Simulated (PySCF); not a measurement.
## SiNH$_{4}$F$_{3}$: geometry relaxation

- system: SiNH$_{4}$F$_{3}$
- method: RKS PBE0-D4/def2-TZVP, density fitting (PySCF 2.14.0)

The geometry is a transition state displaced along its imaginary mode. The reaction was set up to form Si1–F7 and N2–H6 and to break Si1–N2 and H6–F7 (atoms counted from 1 in the order of the input); sticks are drawn by distance alone.

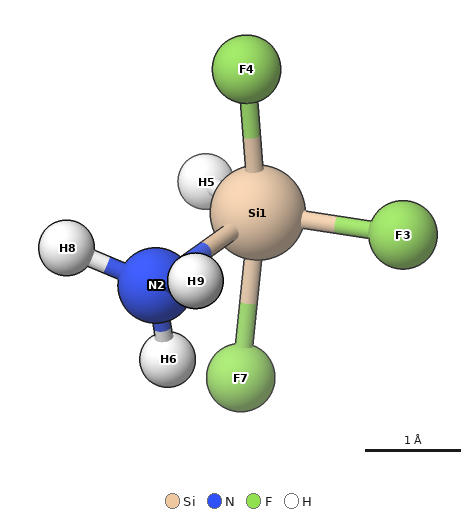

The structure as given in the input (ball-and-stick view, seen at a tilt; atoms are numbered from 1 in the order of the input). Bond lengths as drawn: F–Si 1.59 to 1.81 Å, H–N 0.94 to 1.02 Å, H–Si 1.47 Å and N–Si 1.88 Å.

Input
```python
import json, numpy as np
from pyscf import gto, scf, dft, mp, cc
EV, BOHR = 27.211386245988, 0.529177210903
mol = gto.M(atom="""
Si -0.662563 0.222662 -0.423044
N 0.858862 -0.152194 0.624103
F -0.223324 0.394751 -1.938914
F -0.640677 1.821705 -0.035654
H -2.015110 -0.062120 0.066429
H 0.693821 -1.030088 0.347636
F -0.455448 -1.574342 -0.539355
H 0.743690 0.072702 1.611274
H 1.700751 0.306923 0.287526
""", basis="def2-tzvp", charge=0, spin=0, max_memory=8670, verbose=0)
def mean_field(mol, dm=None):
    mf = dft.RKS(mol, xc="pbe0").density_fit()
    mf.conv_tol = 1e-9; mf.grids.level = 4
    mf.kernel(dm0=dm)
    if not mf.converged: mf = mf.newton().run(mf.mo_coeff, mf.mo_occ)
    assert mf.converged
    return mf
def d4(mol):
    from pyscf.dispersion.dftd4 import DFTD4Dispersion
    real = gto.M(atom=[(mol.atom_pure_symbol(i), mol.atom_coord(i)) for i in range(9)], unit='B', charge=mol.charge, spin=None, basis='def2-svp', verbose=0)
    r = DFTD4Dispersion(real, xc="pbe0", atm=True).get_dispersion(grad=True); return r["energy"], r["gradient"]
def energy_and_gradient(mol, dm=None):
    mf = mean_field(mol, dm); e, g = d4(mol)
    return mf, (mf.e_tot + e) * EV, (mf.nuc_grad_method().kernel()[:9] + g) * EV / BOHR
out = {}
# rational-function steps on a BFGS-updated Hessian; the first Hessian (eV/A^2) comes from GFN2-xTB
H = np.load("h0.npy"); x = mol.atom_coords(unit="A").ravel(); dm = old = None; trust = 0.2; steps = []
for it in range(90):
    mol.set_geom_(x.reshape(-1, 3), unit="A"); mf, e, g = energy_and_gradient(mol, dm); g = g.ravel(); dm = mf.make_rdm1()
    print(f"relax step {it + 1}: E = {e:.6f} eV, largest force component {abs(g).max():.4f} eV/A", flush=True); steps.append([e, x.reshape(-1, 3).tolist(), (-g).reshape(-1, 3).tolist()])
    if abs(g).max() < 0.008: out['converged'] = True; break
    if old is not None:
        s, z = x - old[0], g - old[1]
        if s @ z > 1e-8: H = H + np.outer(z, z) / (s @ z) - np.outer(H @ s, H @ s) / (s @ H @ s)
        trust = max(0.03, trust / 2) if e > old[2] + 1e-4 else min(0.35, trust * 1.3)
    w, V = np.linalg.eigh(H); w = np.maximum(abs(w), 0.08); f = V.T @ g; M = np.diag(np.append(w, 0.0)); M[-1, :-1] = M[:-1, -1] = f
    dx = V @ (-f / (w - np.linalg.eigvalsh(M)[0])); big = np.linalg.norm(dx.reshape(-1, 3), axis=1).max(); dx *= min(1, trust / big)
    old = (x, g, e); x = x + dx
out.update(energy=e, forces=steps[-1][2], positions=steps[-1][1], steps=steps)
out['s2'] = mf.spin_square()[0]; out['nelec'] = mol.nelec
print(f"Total energy {out['energy']:.6f} eV, <S^2> {out['s2']:.4f}")
json.dump(out, open("out.json", "w"), default=float)
```

Launch command:
```bash
OMP_NUM_THREADS=4 python run.py
```

Output
```
relax step 1: E = -17579.948503 eV, largest force component 5.9704 eV/A
relax step 2: E = -17580.458587 eV, largest force component 2.0580 eV/A
relax step 3: E = -17580.595629 eV, largest force component 1.9220 eV/A
relax step 4: E = -17580.566033 eV, largest force component 1.4614 eV/A
relax step 5: E = -17580.594280 eV, largest force component 2.0122 eV/A
relax step 6: E = -17580.742166 eV, largest force component 0.6934 eV/A
relax step 7: E = -17580.746195 eV, largest force component 1.2618 eV/A
relax step 8: E = -17580.750578 eV, largest force component 0.8417 eV/A
relax step 9: E = -17580.760941 eV, largest force component 0.4664 eV/A
relax step 10: E = -17580.768310 eV, largest force component 0.5562 eV/A
relax step 11: E = -17580.797625 eV, largest force component 0.6443 eV/A
relax step 12: E = -17580.825226 eV, largest force component 0.7620 eV/A
relax step 13: E = -17580.794508 eV, largest force component 1.4076 eV/A
relax step 14: E = -17580.907076 eV, largest force component 0.6953 eV/A
relax step 15: E = -17580.941192 eV, largest force component 1.0742 eV/A
relax step 16: E = -17580.993351 eV, largest force component 0.7628 eV/A
relax step 17: E = -17580.933643 eV, largest force component 1.6392 eV/A
relax step 18: E = -17581.006605 eV, largest force component 1.4344 eV/A
relax step 19: E = -17580.929617 eV, largest force component 2.4119 eV/A
relax step 20: E = -17581.077355 eV, largest force component 0.2399 eV/A
relax step 21: E = -17581.078608 eV, largest force component 0.6555 eV/A
relax step 22: E = -17581.093494 eV, largest force component 0.2830 eV/A
relax step 23: E = -17581.091974 eV, largest force component 0.3269 eV/A
relax step 24: E = -17581.097159 eV, largest force component 0.0695 eV/A
relax step 25: E = -17581.098405 eV, largest force component 0.1337 eV/A
relax step 26: E = -17581.100265 eV, largest force component 0.0741 eV/A
relax step 27: E = -17581.101568 eV, largest force component 0.2522 eV/A
relax step 28: E = -17581.102953 eV, largest force component 0.0642 eV/A
relax step 29: E = -17581.103747 eV, largest force component 0.1009 eV/A
relax step 30: E = -17581.105898 eV, largest force component 0.0927 eV/A
relax step 31: E = -17581.108402 eV, largest force component 0.1669 eV/A
relax step 32: E = -17581.110156 eV, largest force component 0.0676 eV/A
relax step 33: E = -17581.111383 eV, largest force component 0.1170 eV/A
relax step 34: E = -17581.110705 eV, largest force component 0.1756 eV/A
relax step 35: E = -17581.112556 eV, largest force component 0.0659 eV/A
relax step 36: E = -17581.112793 eV, largest force component 0.0368 eV/A
relax step 37: E = -17581.113030 eV, largest force component 0.0355 eV/A
relax step 38: E = -17581.113167 eV, largest force component 0.0195 eV/A
relax step 39: E = -17581.113211 eV, largest force component 0.0149 eV/A
relax step 40: E = -17581.113222 eV, largest force component 0.0069 eV/A
```

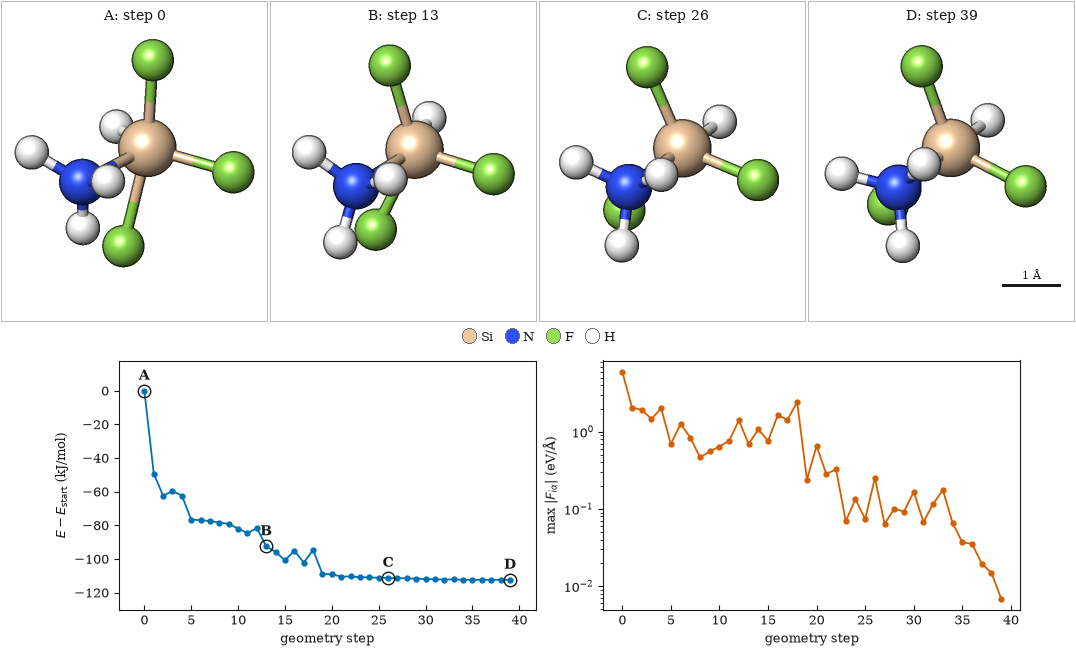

Frames of the relaxation (ball-and-stick view, seen at a tilt) above the curves, on which the letters mark them (the first geometry is step 0 here and step 1 in the log).

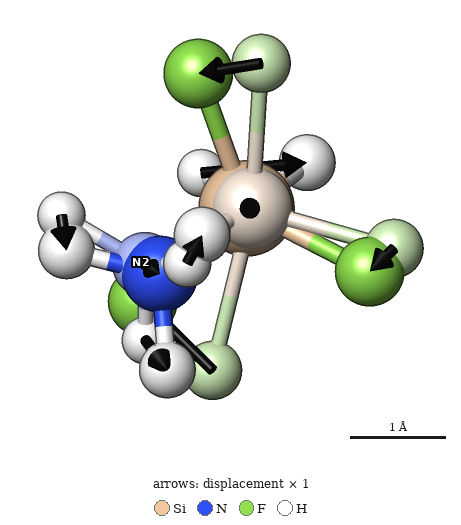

Start (faint) and end (solid) with the displacements as black arrows, at true length (ball-and-stick view, seen at a tilt). The two geometries are laid on each other by the best rigid fit. The largest moves after the best rigid fit, 1.13 Å, are those of H5 and F7. Largest moves by element: H 1.13 Å, F 1.13 Å, Si 0.24 Å, N 0.24 Å. Distances before and after: Si1–N2 1.885 → 2.112 Å, Si1–F7 1.813 → 1.611 Å, N2–H6 0.935 → 1.014 Å, Si1–F4 1.645 → 1.611 Å. Among the angles that change: N2–Si1–H5 121.4° → 179.9°, F4–Si1–F7 167.7° → 117.9°, F3–Si1–H5 126.5° → 98.3°. The energy falls by 112.4 kJ/mol in 39 geometry steps. The largest force component goes from 6 to 0.0069 eV/Å. (Atoms are counted from 1 in the order of the input.)

```
Total energy -17581.113222 eV, <S^2> 0.0000
```

Trajectory as extended XYZ (Å, eV, eV/Å), 11 of the 40 frames kept, from step=1 to step=40
```
9
Properties=species:S:1:pos:R:3:forces:R:3 step=1 energy=-17579.94850
Si   -0.6626    0.2227   -0.4230   -0.6078  -0.5477  -0.3241
N     0.8589   -0.1522    0.6241    0.7966   5.9704   1.7630
F    -0.2233    0.3948   -1.9389    0.0328   0.1023  -0.1589
F    -0.6407    1.8217   -0.0357    0.1314  -0.4234   0.0399
H    -2.0151   -0.0621    0.0664   -0.1293   0.2233   0.0090
H     0.6938   -1.0301    0.3476    0.5265  -5.4404  -0.5902
F    -0.4554   -1.5743   -0.5394   -0.6624   0.7206  -0.4128
H     0.7437    0.0727    1.6113   -0.0147  -0.3400  -0.2347
H     1.7008    0.3069    0.2875   -0.0732  -0.2662  -0.0895
9
Properties=species:S:1:pos:R:3:forces:R:3 step=5 energy=-17580.59428
Si   -0.7511    0.2172   -0.4479    0.2635  -1.4616   0.0676
N     0.9157   -0.2034    0.6152   -0.7302  -0.7776  -0.6139
F    -0.2566    0.5193   -1.9371   -0.0177  -0.0722   0.2589
F    -0.4966    1.7308    0.1899   -0.1938  -0.5062  -0.1954
H    -2.2086    0.1715   -0.1486    0.3271   0.1098  -0.0302
H     1.0265   -1.2193    0.5086    0.1255   0.5028   0.1077
F    -0.7294   -1.5574   -0.6049    0.0643   2.0122   0.2502
H     0.7946    0.0415    1.5882    0.0844   0.1049   0.1203
H     1.7077    0.2962    0.2311    0.0793   0.0847   0.0316
9
Properties=species:S:1:pos:R:3:forces:R:3 step=9 energy=-17580.76094
Si   -0.7575    0.1902   -0.4052   -0.4664  -0.2607   0.1815
N     0.9157   -0.2727    0.5568    0.2648   0.2426  -0.4224
F    -0.3095    0.5000   -1.8995    0.2651   0.1676  -0.0928
F    -0.4134    1.6677    0.2887   -0.1720  -0.3507  -0.2005
H    -2.2237    0.2939   -0.1495    0.3097   0.0572   0.0618
H     1.1311   -1.2620    0.4733   -0.0659   0.0584   0.1935
F    -0.8385   -1.4708   -0.5589   -0.0287   0.3487   0.1433
H     0.8636    0.0390    1.5217    0.0426  -0.1755   0.0024
H     1.6614    0.2686    0.1147   -0.1506  -0.0869   0.1314
9
Properties=species:S:1:pos:R:3:forces:R:3 step=13 energy=-17580.79451
Si   -0.8770    0.1357   -0.3006   -0.2743   0.0995   0.3104
N     1.0499   -0.1933    0.4215    0.5744   0.7668  -0.9549
F    -0.2899    0.5035   -1.7414    0.0858   0.2025   0.0853
F    -0.7231    1.5064    0.6750   -0.1362  -1.4076  -0.7794
H    -2.3858    0.1756   -0.4165    0.6461   0.2567   0.1676
H     1.3429   -1.1667    0.2958   -0.1454   0.4729   0.0265
F    -0.8663   -1.5174   -0.2750   -0.0647   0.5162   0.3117
H     1.1119    0.0682    1.3997    0.1124   0.0037  -0.0522
H     1.6797    0.4396   -0.1361   -0.7958  -0.9111   0.8838
9
Properties=species:S:1:pos:R:3:forces:R:3 step=17 energy=-17580.93364
Si   -0.9637    0.0626   -0.3059    1.6392   1.6286   1.1835
N     1.1109   -0.1209    0.3023    0.4474   0.0015  -1.4853
F    -0.2919    0.4301   -1.7279   -0.2008  -0.0550   0.3106
F    -0.8943    1.2202    0.9027   -0.0939  -1.0011  -1.2332
H    -2.3403    0.1518   -0.6118   -1.2311   0.2877  -0.4209
H     1.5485   -1.0304    0.1417   -0.3740   0.2030   0.2573
F    -0.9417   -1.4387    0.1716   -0.1468  -1.1517   0.2439
H     1.1485    0.1297    1.2629    0.1558   0.0792   0.9168
H     1.6739    0.5449   -0.2274   -0.1909   0.0061   0.2274
9
Properties=species:S:1:pos:R:3:forces:R:3 step=21 energy=-17581.07861
Si   -0.9688    0.0453   -0.2644    0.0046   0.6555   0.1855
N     1.1421   -0.0869    0.2752   -0.0246   0.1264   0.0679
F    -0.3099    0.3436   -1.6993   -0.0331  -0.0241  -0.0262
F    -0.9293    1.2370    0.8403    0.1448  -0.4277  -0.3331
H    -2.3927    0.1571   -0.6331   -0.0307   0.0117  -0.0522
H     1.5323   -1.0124    0.1488   -0.0924  -0.1294  -0.0223
F    -0.9807   -1.4596    0.2680    0.1560  -0.2322   0.1278
H     1.2451    0.1639    1.2538    0.0389   0.0142  -0.0699
H     1.7031    0.5511   -0.2845   -0.1639   0.0066   0.1242
9
Properties=species:S:1:pos:R:3:forces:R:3 step=24 energy=-17581.09716
Si   -0.9508    0.0472   -0.2858    0.0169  -0.0695  -0.0184
N     1.1093   -0.0603    0.3133    0.0459   0.0229   0.0474
F    -0.2779    0.3207   -1.7201   -0.0146  -0.0067  -0.0038
F    -0.9407    1.2541    0.7761    0.0168   0.0361   0.0401
H    -2.3760    0.1193   -0.6737    0.0303  -0.0033  -0.0286
H     1.4947   -0.9884    0.1745   -0.0489   0.0215  -0.0418
F    -0.9341   -1.4651    0.2642   -0.0138   0.0158   0.0236
H     1.1954    0.1714    1.2979   -0.0062  -0.0106  -0.0499
H     1.6688    0.5984   -0.2182   -0.0284  -0.0032   0.0309
9
Properties=species:S:1:pos:R:3:forces:R:3 step=28 energy=-17581.10295
Si   -0.9496    0.0794   -0.2955   -0.0194  -0.0039  -0.0433
N     1.0667    0.0081    0.3239    0.0101  -0.0402   0.0202
F    -0.2536    0.3376   -1.7262   -0.0293  -0.0147  -0.0051
F    -0.9941    1.2957    0.7566    0.0002   0.0642   0.0299
H    -2.3606    0.1246   -0.7321   -0.0042   0.0046  -0.0181
H     1.4530   -0.9037    0.1046    0.0387   0.0405  -0.0030
F    -0.9418   -1.4196    0.2943    0.0095  -0.0170   0.0104
H     1.1366    0.1548    1.3249    0.0106  -0.0159  -0.0172
H     1.6182    0.7169   -0.1473   -0.0169  -0.0130   0.0248
9
Properties=species:S:1:pos:R:3:forces:R:3 step=32 energy=-17581.11016
Si   -0.9548    0.1817   -0.3249    0.0004   0.0029  -0.0072
N     1.0574    0.0025    0.3108    0.0676   0.0631  -0.0061
F    -0.2421    0.3560   -1.7596    0.0141  -0.0010   0.0382
F    -0.9190    1.4278    0.6983    0.0144  -0.0563  -0.0386
H    -2.3582    0.3175   -0.7705    0.0060  -0.0193   0.0216
H     1.4663   -0.8633   -0.0242   -0.0193   0.0196  -0.0128
F    -1.0375   -1.3072    0.2869   -0.0026   0.0631  -0.0006
H     1.1204    0.0118    1.3236   -0.0238  -0.0076  -0.0326
H     1.6111    0.7753   -0.0478   -0.0555  -0.0664   0.0356
9
Properties=species:S:1:pos:R:3:forces:R:3 step=36 energy=-17581.11279
Si   -0.9430    0.1931   -0.3503   -0.0168  -0.0029   0.0007
N     1.0506   -0.0327    0.3110    0.0019  -0.0348   0.0268
F    -0.2083    0.3168   -1.7783   -0.0048   0.0045  -0.0012
F    -0.8803    1.4559    0.6477   -0.0050   0.0098  -0.0023
H    -2.3398    0.3561   -0.8096    0.0263  -0.0079   0.0006
H     1.4630   -0.8732   -0.0795   -0.0073   0.0246   0.0092
F    -1.0775   -1.2751    0.2981   -0.0070  -0.0026   0.0036
H     1.0827   -0.1002    1.3228    0.0032  -0.0037  -0.0368
H     1.6118    0.7616    0.0257    0.0083   0.0095   0.0006
9
Properties=species:S:1:pos:R:3:forces:R:3 step=40 energy=-17581.11322
Si   -0.9531    0.1832   -0.3432    0.0025   0.0005  -0.0007
N     1.0345   -0.0648    0.3265   -0.0022  -0.0044  -0.0025
F    -0.2105    0.2851   -1.7692   -0.0029  -0.0028   0.0025
F    -0.8786    1.4585    0.6377   -0.0009  -0.0003   0.0006
H    -2.3438    0.3546   -0.8137   -0.0004   0.0000  -0.0001
H     1.4481   -0.8907   -0.0914    0.0032   0.0022  -0.0020
F    -1.1114   -1.2735    0.3263   -0.0002   0.0007  -0.0032
H     1.0603   -0.1703    1.3343   -0.0002   0.0014   0.0069
H     1.5995    0.7383    0.0742   -0.0013   0.0005   0.0006
```

Key numbers

| quantity | value |
| --- | --- |
| outcome | converged |
| total energy | −17581.1132 eV |
| largest force (length of the vector) at the end | 0.007 eV/Å |
| hardware | 4 threads of Arm Neoverse V2, 23 GiB of memory available, shared host |
| wall time | 7.9 min (CPU time 29 min) |
| peak memory | 1.7 GiB |
